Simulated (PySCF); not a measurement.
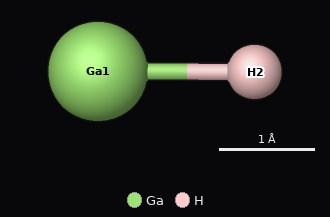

Fig. 1: The input geometry (ball-and-stick view, seen on its broad side; atoms are numbered from 1 in the order of the input). Sticks mark near contacts. Bond lengths as drawn: Ga–H 1.65 Å.

**Geometry relaxation of GaH**

The run: geometry relaxation of GaH. Method and program: RKS PBE0-D4/def2-TZVP, density fitting (PySCF 2.14.0).

## The program's output
```
relax step 1: E = -52386.228871 eV, largest force component 0.1972 eV/A
relax step 2: E = -52386.233665 eV, largest force component 0.0386 eV/A
relax step 3: E = -52386.233876 eV, largest force component 0.0025 eV/A
```

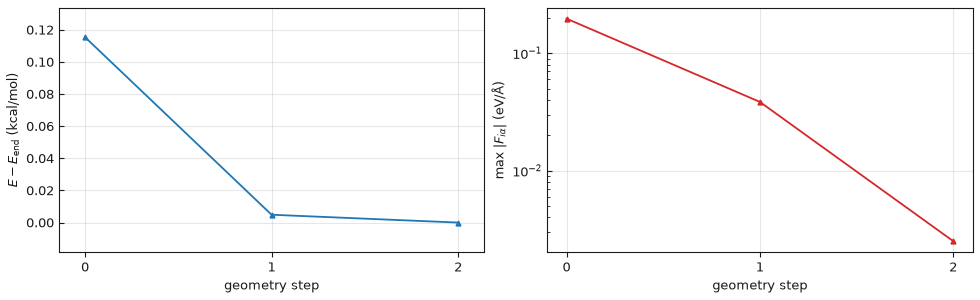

Fig. 2: Progress of the relaxation, step by step (the first geometry is step 0 here and step 1 in the log).

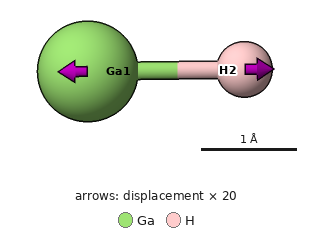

Fig. 3: The starting structure with the displacements as pink arrows, magnified 20 times (ball-and-stick view, seen at a tilt). The two geometries are laid on each other by the best rigid fit. The energy falls by 0.12 kcal/mol in 2 geometry steps. The largest force component goes from 0.2 to 0.0025 eV/Å. The largest moves after the best rigid fit, 0.016 Å, are those of Ga1 and H2. Largest moves by element: Ga 0.016 Å, H 0.016 Å. Distances before and after: Ga1–H2 1.650 → 1.682 Å. (Atoms are counted from 1 in the order of the input.)

```
Total energy -52386.233876 eV, <S^2> 0.0000
```

## Trajectory as extended XYZ (Å, eV, eV/Å), 3 frames, from step=1 to step=3
```
2
Properties=species:S:1:pos:R:3:forces:R:3 step=1 energy=-52386.22887
Ga   -0.5061    0.6578    0.7121    0.1728  -0.1824  -0.1972
H    -1.3986    1.5998    1.7307   -0.1728   0.1824   0.1972
2
Properties=species:S:1:pos:R:3:forces:R:3 step=2 energy=-52386.23366
Ga   -0.4957    0.6468    0.7000   -0.0338   0.0356   0.0385
H    -1.4092    1.6109    1.7426    0.0338  -0.0356  -0.0386
2
Properties=species:S:1:pos:R:3:forces:R:3 step=3 energy=-52386.23388
Ga   -0.4975    0.6486    0.7019   -0.0022   0.0023   0.0025
H    -1.4075    1.6091    1.7406    0.0022  -0.0023  -0.0025
```

This output came from the following input.

## Input file
```python
import json, numpy as np
from pyscf import gto, scf, dft, mp, cc
EV, BOHR = 27.211386245988, 0.529177210903
mol = gto.M(atom="""
Ga -0.506149 0.657841 0.712068
H -1.398577 1.599813 1.730664
""", basis="def2-tzvp", charge=0, spin=0, max_memory=8670, verbose=0)
def mean_field(mol, dm=None):
    mf = dft.RKS(mol, xc="pbe0").density_fit()
    mf.conv_tol = 1e-9; mf.grids.level = 4
    mf.kernel(dm0=dm)
    if not mf.converged: mf = mf.newton().run(mf.mo_coeff, mf.mo_occ)
    assert mf.converged
    return mf
def d4(mol):
    from pyscf.dispersion.dftd4 import DFTD4Dispersion
    real = gto.M(atom=[(mol.atom_pure_symbol(i), mol.atom_coord(i)) for i in range(2)], unit='B', charge=mol.charge, spin=None, basis='def2-svp', verbose=0)
    r = DFTD4Dispersion(real, xc="pbe0", atm=True).get_dispersion(grad=True); return r["energy"], r["gradient"]
def energy_and_gradient(mol, dm=None):
    mf = mean_field(mol, dm); e, g = d4(mol)
    return mf, (mf.e_tot + e) * EV, (mf.nuc_grad_method().kernel()[:2] + g) * EV / BOHR
out = {}
# rational-function steps on a BFGS-updated Hessian; the first Hessian (eV/A^2) comes from GFN2-xTB
H = np.load("h0.npy"); x = mol.atom_coords(unit="A").ravel(); dm = old = None; trust = 0.2; steps = []
for it in range(90):
    mol.set_geom_(x.reshape(-1, 3), unit="A"); mf, e, g = energy_and_gradient(mol, dm); g = g.ravel(); dm = mf.make_rdm1()
    print(f"relax step {it + 1}: E = {e:.6f} eV, largest force component {abs(g).max():.4f} eV/A", flush=True); steps.append([e, x.reshape(-1, 3).tolist(), (-g).reshape(-1, 3).tolist()])
    if abs(g).max() < 0.008: out['converged'] = True; break
    if old is not None:
        s, z = x - old[0], g - old[1]
        if s @ z > 1e-8: H = H + np.outer(z, z) / (s @ z) - np.outer(H @ s, H @ s) / (s @ H @ s)
        trust = max(0.03, trust / 2) if e > old[2] + 1e-4 else min(0.35, trust * 1.3)
    w, V = np.linalg.eigh(H); w = np.maximum(abs(w), 0.08); f = V.T @ g; M = np.diag(np.append(w, 0.0)); M[-1, :-1] = M[:-1, -1] = f
    dx = V @ (-f / (w - np.linalg.eigvalsh(M)[0])); big = np.linalg.norm(dx.reshape(-1, 3), axis=1).max(); dx *= min(1, trust / big)
    old = (x, g, e); x = x + dx
out.update(energy=e, forces=steps[-1][2], positions=steps[-1][1], steps=steps)
out['s2'] = mf.spin_square()[0]; out['nelec'] = mol.nelec
print(f"Total energy {out['energy']:.6f} eV, <S^2> {out['s2']:.4f}")
json.dump(out, open("out.json", "w"), default=float)
```

Launched with:
```bash
OMP_NUM_THREADS=4 python run.py
```

## Summary

```csv
quantity,value
outcome,converged
total energy,−52386.2339 eV
largest force (length of the vector) at the end,0.004 eV/Å
hardware,"4 threads of Arm Neoverse V1, 23 GiB of memory available, shared host"
wall time,2.7 s (CPU time 6.6 s)
peak memory,0.42 GiB
```
